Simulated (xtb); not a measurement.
**GFN1-xTB run of C2H6SZn (ZnMe(SMe))**

Aim: the energy change on altering one bond length of C2H6SZn (ZnMe(SMe)) at GFN1-xTB, from 2 runs. 

Program for the calculation: xtb 6.7.1.

13 further runs of the same task are left out: 13 set aside as unsound or not needed.

## 1. The molecule

C2H6SZn has 10 atoms, charge 0, and is taken as a singlet. SMILES: `C[S][Zn][CH3]`. Geometry: a GFN2-xTB relaxation, a rough one for these elements and not checked as a minimum.

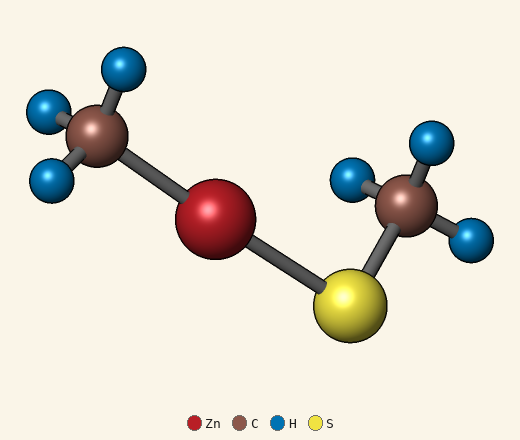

The structure, seen from a chosen angle (zinc red, carbon brown, hydrogen blue, sulfur yellow).

## 2. Energy and gradient at GFN1-xTB

The input, xtb.inp:

```
$chrg 0
$spin 0
$end
```

The input, mol.xyz:

```xyz
10
C2H6SZn
Zn     0.38475000    -0.80955000     0.34778000
C      0.33394000    -0.77966000     2.38172000
H     -0.68748000    -0.69362000     2.73317000
H      0.90144000     0.05785000     2.76908000
H      0.75647000    -1.69279000     2.78319000
S      0.32493000    -0.73417000    -1.95346000
C     -0.40005000     0.92661000    -2.20996000
H     -1.38907000     0.98298000    -1.76399000
H     -0.47806000     1.04982000    -3.28602000
H      0.25313000     1.69254000    -1.80152000
```

Run with:

```
$ xtb -I xtb.inp --gfn 1 --grad -- mol.xyz > xtb.out 2> xtb.err
```

What it wrote:

```text
* xtb version 6.7.1
[...]
          :  # basis functions                  34          :
[...]
          :  # electrons                        22          :
[...]
          :  Hamiltonian                  GFN1-xTB          :
[...]
          :  net charge                          0          :
          :  unpaired electrons                  0          :
[...]
   *** convergence criteria satisfied after 11 iterations ***
[...]
         ::                     SUMMARY                     ::
         :::::::::::::::::::::::::::::::::::::::::::::::::::::
         :: total energy             -11.938671584154 Eh    ::
         :: gradient norm              0.022197468671 Eh/a0 ::
         :: HOMO-LUMO gap              4.011721198434 eV    ::
         ::.................................................::
         :: SCC energy               -12.052400176338 Eh    ::
         :: -> electrostatic           0.011771149124 Eh    ::
         :: repulsion energy           0.116590798700 Eh    ::
         :: dispersion energy         -0.002862206516 Eh    ::
         :: halogen bond corr.         0.000000000000 Eh    ::
         :: add. restraining           0.000000000000 Eh    ::
         :: total charge              -0.000000000000 e     ::
         :::::::::::::::::::::::::::::::::::::::::::::::::::::
[...]
        11        2.0000           -0.3761440             -10.2354 (HOMO)
        12                         -0.2287160              -6.2237 (LUMO)
[...]
     #   Z sym  total        # sym  WBO       # sym  WBO       # sym  WBO
 ---------------------------------------------------------------------------
     1  30      1.838 --     6      0.893     2      0.781
     2   6      3.935 --     4      0.962     5      0.962     3      0.961
                             1      0.781     6      0.265
     3   1      1.002 --     2      0.961
     4   1      1.002 --     2      0.962
     5   1      1.002 --     2      0.962
     6  16      2.181 --     7      0.980     1      0.893     2      0.265
     7   6      3.993 --    10      0.992     8      0.992     9      0.988
                             6      0.980
     8   1      1.015 --     7      0.992
     9   1      1.012 --     7      0.988
    10   1      1.015 --     7      0.992
 ---------------------------------------------------------------------------
[...]
          | TOTAL ENERGY              -11.938671584154 Eh   |
          | GRADIENT NORM               0.022197468671 Eh/α |
          | HOMO-LUMO GAP               4.011721198434 eV   |
           -------------------------------------------------
[...]
```

Standard error:

```text
normal termination of xtb
```

It took 0.026 s on 1 thread of Arm Neoverse V1, shared host.

## 3. The distorted shape at the same level

The input, geom.xyz:

```xyz
10

Zn     0.214491    -1.060816     0.231566
C      0.163681    -1.030926     2.265506
H     -0.857739    -0.944886     2.616956
H      0.901440     0.057850     2.769080
H      0.586211    -1.944056     2.666976
S      0.154671    -0.985436    -2.069674
C     -0.570309     0.675344    -2.326174
H     -1.559329     0.731714    -1.880204
H     -0.648319     0.798554    -3.402234
H      0.082871     1.441274    -1.917734
```

Run with:

```
$ xtb geom.xyz --grad --gfn 1 --chrg 0 -P 1 > xtb.out
```

What it wrote:

```text
* xtb version 6.7.1
[...]
          :  # basis functions                  34          :
[...]
          :  # electrons                        22          :
[...]
          :  Hamiltonian                  GFN1-xTB          :
[...]
          :  net charge                          0          :
          :  unpaired electrons                  0          :
[...]
   *** convergence criteria satisfied after 11 iterations ***
[...]
         ::                     SUMMARY                     ::
         :::::::::::::::::::::::::::::::::::::::::::::::::::::
         :: total energy             -11.904640308017 Eh    ::
         :: gradient norm              0.115554701018 Eh/a0 ::
         :: HOMO-LUMO gap              3.959570503533 eV    ::
         ::.................................................::
         :: SCC energy               -12.002065349046 Eh    ::
         :: -> electrostatic           0.011306182962 Eh    ::
         :: repulsion energy           0.100379234496 Eh    ::
         :: dispersion energy         -0.002954193467 Eh    ::
         :: halogen bond corr.         0.000000000000 Eh    ::
         :: add. restraining           0.000000000000 Eh    ::
         :: total charge              -0.000000000000 e     ::
         :::::::::::::::::::::::::::::::::::::::::::::::::::::
[...]
        11        2.0000           -0.3769422             -10.2571 (HOMO)
        12                         -0.2314307              -6.2976 (LUMO)
[...]
     #   Z sym  total        # sym  WBO       # sym  WBO       # sym  WBO
 ---------------------------------------------------------------------------
     1  30      1.869 --     6      0.895     2      0.792
     2   6      3.922 --     5      0.965     3      0.964     4      0.935
                             1      0.792     6      0.261
     3   1      1.006 --     2      0.964
     4   1      0.998 --     2      0.935
     5   1      1.005 --     2      0.965
     6  16      2.181 --     7      0.981     1      0.895     2      0.261
     7   6      3.993 --    10      0.992     8      0.992     9      0.988
                             6      0.981
     8   1      1.015 --     7      0.992
     9   1      1.012 --     7      0.988
    10   1      1.015 --     7      0.992
 ---------------------------------------------------------------------------
[...]
          | TOTAL ENERGY              -11.904640308017 Eh   |
          | GRADIENT NORM               0.115554701018 Eh/α |
          | HOMO-LUMO GAP               3.959570503533 eV   |
           -------------------------------------------------
[...]
```

Standard error:

```text
normal termination of xtb
```

It took 0.026 s on 1 thread of Arm Neoverse V1, shared host.

## 4. What came out

At GFN1-xTB:

| quantity | value |
| --- | --- |
| first shape: total energy | -11.93867 Eh |
| first shape: dipole moment | 1.70 D |
| first shape: HOMO energy | -10.24 eV |
| first shape: LUMO energy | -6.22 eV |
| first shape: HOMO–LUMO gap | 4.01 eV |
| first shape: dispersion energy | -7.51 kJ/mol |
| first shape: largest force on an atom | 0.725 eV/Å |
| distorted shape: total energy | -11.90464 Eh |
| distorted shape: dipole moment | 1.46 D |
| distorted shape: HOMO energy | -10.26 eV |
| distorted shape: LUMO energy | -6.30 eV |
| distorted shape: HOMO–LUMO gap | 3.96 eV |
| distorted shape: dispersion energy | -7.76 kJ/mol |
| distorted shape: largest force on an atom | 4.405 eV/Å |
| energy change with the C2–H4 bond stretched from 1.083 to 1.408 Å | 0.926 eV |

In words: With the C2–H4 bond stretched from 1.083 to 1.408 Å the energy rises by 0.93 eV (21.4 kcal/mol). The first shape isn't relaxed at this level, so the change isn't measured from a minimum. The largest force (first shape) is 0.73 eV/Å: the shape isn't a stationary point for this species at this level. Mulliken charges (distorted shape) run from -0.25 on S6 to +0.33 on Zn1.
